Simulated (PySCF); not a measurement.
**C2H3Cl3 (SMILES ClCC(Cl)Cl) at 6 levels**

Aim: a comparison of 6 runs (HF/STO-3G, HF/6-31G*, HF/def2-SVP, B3LYP/6-31G*, PBE0/def2-SVP, r2SCAN/6-31G**) of C2H3Cl3. The job is set up through a Python script.

Program for the calculation: PySCF 2.14.0.

### 1 The molecule

C2H3Cl3: 8 atoms, total charge 0, spin state singlet. As SMILES, `ClCC(Cl)Cl`. The coordinates come from a PBE0-D4/def2-TZVP relaxation. This is one conformer, not always the lowest.

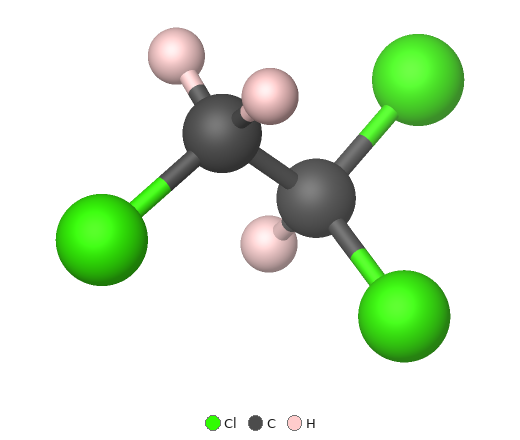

Viewed from a chosen angle; chlorine green, carbon dark grey, hydrogen pink.

### 2 Energy and gradient at HF/STO-3G (run 1)

job.py reads:

```python
from pyscf import gto

mol = gto.Mole()
mol.atom = '''
Cl    -3.166690    -1.979507     1.652206
C     -1.436494     0.377700     0.021694
C      1.312377    -0.347199    -0.229677
Cl     2.852844    -0.434070     2.726459
Cl     2.782565     1.866898    -2.278273
H     -2.256711     0.567466    -1.855995
H     -1.621007     2.151604     1.047286
H      1.533059    -2.202873    -1.083701
'''
mol.spin = 0
mol.charge = 0
mol.verbose = 3
mol.basis = 'sto-3g'
mol.unit = 'bohr'
mol.max_memory = 1860
mol.build()

mf = mol.RHF()
mf.conv_tol = 1e-10
mf.kernel()
if not mf.converged:
    mf = mf.newton().run(mf.mo_coeff, mf.mo_occ)

e_tot = mf.e_tot
print('E(%s) = %.9f' % ('HF', e_tot))
grad = mf.nuc_grad_method().kernel()
mf.analyze()
```

The run is started by

```console
OMP_NUM_THREADS=1 python job.py
```

The log of the run:

```text
converged SCF energy = -1440.28549431937
E(HF) = -1440.285494319
--------------- RHF gradients ---------------
         x                y                z
0 Cl     0.0136296782     0.0175180871    -0.0126749593
1 C     0.0182836539    -0.0177513392     0.0069616693
2 C    -0.0068086166     0.0153913829     0.0111639968
3 Cl    -0.0143707958     0.0016191105    -0.0292802487
4 Cl    -0.0135807760    -0.0184467874     0.0187027220
5 H     0.0006415716    -0.0022624981     0.0013128013
6 H     0.0005730255    -0.0020694137     0.0007303667
7 H     0.0016322594     0.0060014579     0.0030836519
----------------------------------------------
**** MO energy ****
MO #1   energy= -103.739049027222  occ= 2
MO #2   energy= -103.738713750926  occ= 2
MO #3   energy= -103.720595512251  occ= 2
MO #4   energy= -11.2231581920254  occ= 2
MO #5   energy= -11.1733279598668  occ= 2
MO #6   energy= -10.42047385495    occ= 2
MO #7   energy= -10.4199757362596  occ= 2
MO #8   energy= -10.4030099142211  occ= 2
MO #9   energy= -7.8647311333986   occ= 2
MO #10  energy= -7.86434560566243  occ= 2
MO #11  energy= -7.85884239528107  occ= 2
MO #12  energy= -7.85870479081581  occ= 2
MO #13  energy= -7.85825097113269  occ= 2
MO #14  energy= -7.85820907992244  occ= 2
MO #15  energy= -7.84724945518271  occ= 2
MO #16  energy= -7.84146936378738  occ= 2
MO #17  energy= -7.84133740624613  occ= 2
MO #18  energy= -1.18977015149005  occ= 2
MO #19  energy= -1.08765514111618  occ= 2
MO #20  energy= -1.03693443130919  occ= 2
MO #21  energy= -0.925374350728251 occ= 2
MO #22  energy= -0.815895748164185 occ= 2
MO #23  energy= -0.673171568064391 occ= 2
MO #24  energy= -0.617954619299635 occ= 2
MO #25  energy= -0.595426405913136 occ= 2
MO #26  energy= -0.54354541060238  occ= 2
MO #27  energy= -0.499703089531981 occ= 2
MO #28  energy= -0.433939940232922 occ= 2
MO #29  energy= -0.432894714947488 occ= 2
MO #30  energy= -0.419514969590544 occ= 2
MO #31  energy= -0.409959577116161 occ= 2
MO #32  energy= -0.405013089355947 occ= 2
MO #33  energy= -0.400379458587067 occ= 2
MO #34  energy= 0.28303595811036   occ= 0
MO #35  energy= 0.316021345866285  occ= 0
MO #36  energy= 0.392232879811064  occ= 0
MO #37  energy= 0.584149084691395  occ= 0
MO #38  energy= 0.587995647169769  occ= 0
MO #39  energy= 0.656192935380861  occ= 0
MO #40  energy= 0.679359336646095  occ= 0
 ** Mulliken atomic charges  **
charge of    0Cl =     -0.11179
charge of    1C =     -0.01126
charge of    2C =      0.06201
charge of    3Cl =     -0.08338
charge of    4Cl =     -0.09575
charge of    5H =      0.07670
charge of    6H =      0.07839
charge of    7H =      0.08509
Dipole moment(X, Y, Z, Debye): -0.81782,  0.25460, -1.50974
```

Wall time 3.3 s (1 thread of Intel Xeon at 2.70GHz, shared host); peak memory 0.12 GiB.

### 3 Energy and gradient at HF/6-31G(d) (spherical functions) (run 2)

run.py reads:

```python
import pyscf.grad
from pyscf import gto

molecule = gto.Mole()
molecule.atom = '''
Cl    -1.675740    -1.047510     0.874310
C     -0.760160     0.199870     0.011480
C      0.694480    -0.183730    -0.121540
Cl     1.509660    -0.229700     1.442780
Cl     1.472470     0.987920    -1.205610
H     -1.194200     0.300290    -0.982150
H     -0.857800     1.138580     0.554200
H      0.811260    -1.165710    -0.573470
'''
molecule.basis = '6-31g*'
molecule.max_memory = 1860
molecule.charge = 0
molecule.spin = 0
molecule.verbose = 3
molecule.build()

calc0 = molecule.RHF()
calc0.conv_tol = 1e-10
calc0.kernel()
if not calc0.converged:
    calc0 = calc0.newton().run(calc0.mo_coeff, calc0.mo_occ)

e_tot = calc0.e_tot
print('E(%s) = %.9f' % ('HF', e_tot))
grad = calc0.Gradients().kernel()
calc0.analyze()
```

The run is started by

```console
OMP_NUM_THREADS=1 python run.py
```

The log of the run:

```text
converged SCF energy = -1455.91364045961
[... 20 lines left out ...]
MO #11  energy= -8.04469364069991  occ= 2
[... 10 lines left out ...]
MO #22  energy= -0.849977314083833 occ= 2
[... 10 lines left out ...]
MO #33  energy= -0.446400216862549 occ= 2
[... 10 lines left out ...]
MO #44  energy= 0.581036774721887  occ= 0
[... 10 lines left out ...]
MO #55  energy= 0.794996382875719  occ= 0
[... 10 lines left out ...]
MO #66  energy= 1.15627667004586   occ= 0
[... 10 lines left out ...]
MO #77  energy= 1.53167358997518   occ= 0
[... 10 lines left out ...]
MO #88  energy= 2.88280161330829   occ= 0
[... 9 lines left out ...]
Dipole moment(X, Y, Z, Debye): -0.67073,  0.26655, -1.31320
```

Run time: 15 s. Hardware: 1 thread of Intel Xeon at 2.70GHz, shared host; peak memory 0.18 GiB.

Run 3 isn't shown in full; the table further down has it.

### 4 Energy and gradient at B3LYP/6-31G(d) (Cartesian functions) (run 4)

input.py reads:

```python
import pyscf.grad
from pyscf import gto, dft

system = gto.M(
    atom=[
    ('Cl', (-1.675740, -1.047510, 0.874310)),
    ('C', (-0.760160, 0.199870, 0.011480)),
    ('C', (0.694480, -0.183730, -0.121540)),
    ('Cl', (1.509660, -0.229700, 1.442780)),
    ('Cl', (1.472470, 0.987920, -1.205610)),
    ('H', (-1.194200, 0.300290, -0.982150)),
    ('H', (-0.857800, 1.138580, 0.554200)),
    ('H', (0.811260, -1.165710, -0.573470)),
],
    basis='6-31g*',
    charge=0,
    cart=True,
    max_memory=1860,
    verbose=3,
)

mf = dft.RKS(system)
mf.xc = 'b3lyp'
mf.grids.level = 5
mf.conv_tol = 1e-10
mf.kernel()
if not mf.converged:
    mf = mf.newton().run(mf.mo_coeff, mf.mo_occ)

etot = mf.e_tot
print('E(%s) = %.9f' % ('B3LYP', etot))
grad = mf.Gradients().kernel()
mf.analyze()
```

The run is started by

```console
OMP_NUM_THREADS=1 python input.py
```

The log of the run:

```text
converged SCF energy = -1458.60311836569
[... 14 lines left out ...]
MO #5   energy= -10.2757695219621  occ= 2
[... 10 lines left out ...]
MO #16  energy= -7.22586522822192  occ= 2
[... 10 lines left out ...]
MO #27  energy= -0.422258537490682 occ= 2
[... 10 lines left out ...]
MO #38  energy= 0.109137686189485  occ= 0
[... 10 lines left out ...]
MO #49  energy= 0.458118438548477  occ= 0
[... 10 lines left out ...]
MO #60  energy= 0.806389591413365  occ= 0
[... 10 lines left out ...]
MO #71  energy= 0.999196795722302  occ= 0
[... 10 lines left out ...]
MO #82  energy= 1.93471018876419   occ= 0
[... 10 lines left out ...]
MO #93  energy= 4.37539735222359   occ= 0
[... 9 lines left out ...]
Dipole moment(X, Y, Z, Debye): -0.61077,  0.23677, -1.19560
```

Run time: 54 s. Hardware: 1 thread of Intel Xeon at 2.70GHz, shared host; peak memory 0.92 GiB.

Run 5 isn't shown in full; the table further down has it.

### 5 Energy and gradient at r2SCAN/6-31G(d,p) (spherical functions) (run 6)

job.py reads:

```python
# 1,1,2-trichloroethane
import pyscf.grad
from pyscf import gto, dft

system = gto.M(
    atom='''
Cl    -1.675740    -1.047510     0.874310
C     -0.760160     0.199870     0.011480
C      0.694480    -0.183730    -0.121540
Cl     1.509660    -0.229700     1.442780
Cl     1.472470     0.987920    -1.205610
H     -1.194200     0.300290    -0.982150
H     -0.857800     1.138580     0.554200
H      0.811260    -1.165710    -0.573470
''',
    basis='6-31g**',
    max_memory=1860,
    charge=0,
    verbose=3,
)

calc0 = dft.RKS(system, xc='r2scan')
calc0.conv_tol = 1e-10
calc0.grids.level = 5
calc0.kernel()
if not calc0.converged:
    calc0 = calc0.newton().run(calc0.mo_coeff, calc0.mo_occ)

e_tot = calc0.e_tot
print('Final energy', e_tot)
grad = calc0.Gradients().kernel()
dip = calc0.dip_moment()
pop, q = calc0.mulliken_pop()
```

The run is started by

```console
OMP_NUM_THREADS=1 python job.py
```

The log of the run:

```text
converged SCF energy = -1458.42146073464
Final energy -1458.4214607346398
[... 8 lines left out ...]
Dipole moment(X, Y, Z, Debye): -0.64310,  0.24992, -1.21971
[... 106 lines left out ...]
charge of    7H =      0.23986
```

Run time: 77 s. Hardware: 1 thread of Intel Xeon at 2.70GHz, shared host; peak memory 0.96 GiB.

### 6 Overview of the runs

```tsv
run	level	Cartesian functions	integration grid	energy (Eh)	dipole moment (D)	HOMO energy (eV)	LUMO energy (eV)	wall time
1	HF/STO-3G	no	–	-1440.285494	1.74	-10.89	7.70	3.3 s
2	HF/6-31G* (spherical functions)	no	–	-1455.913640	1.50	-12.15	4.08	15 s
3	HF/def2-SVP	no	–	-1455.473693	1.44	-11.99	4.47	17 s
4	B3LYP/6-31G* (Cartesian functions)	yes	5	-1458.603118	1.36	-8.42	-0.36	54 s
5	PBE0/def2-SVP	no	5	-1457.575026	1.27	-8.57	0.37	44 s
6	r2SCAN/6-31G** (spherical functions)	no	5	-1458.421461	1.40	-7.68	-1.10	77 s
```

### 7 What came out

| quantity | value |
| --- | --- |
| run 6: total energy | -1458.42146 Eh |
| run 6: dipole moment | 1.40 D |
| run 6: HOMO energy | -7.68 eV |
| run 6: LUMO energy | -1.10 eV |
| run 6: HOMO–LUMO gap | 6.57 eV |
| run 6: largest force on an atom | 0.523 eV/Å |

In words: The dipole moment (its size) runs from 1.27 D (PBE0/def2-SVP) to 1.74 D (HF/STO-3G). The two ends differ in method and basis. The HOMO–LUMO gap runs from 6.57 eV (r2SCAN/6-31G**) to 18.60 eV (HF/STO-3G). Totals of different functionals can't be ranked against each other. In run 1 the basis is minimal, so the values are rough. All runs together took 3.5 min, the longest 77 s.
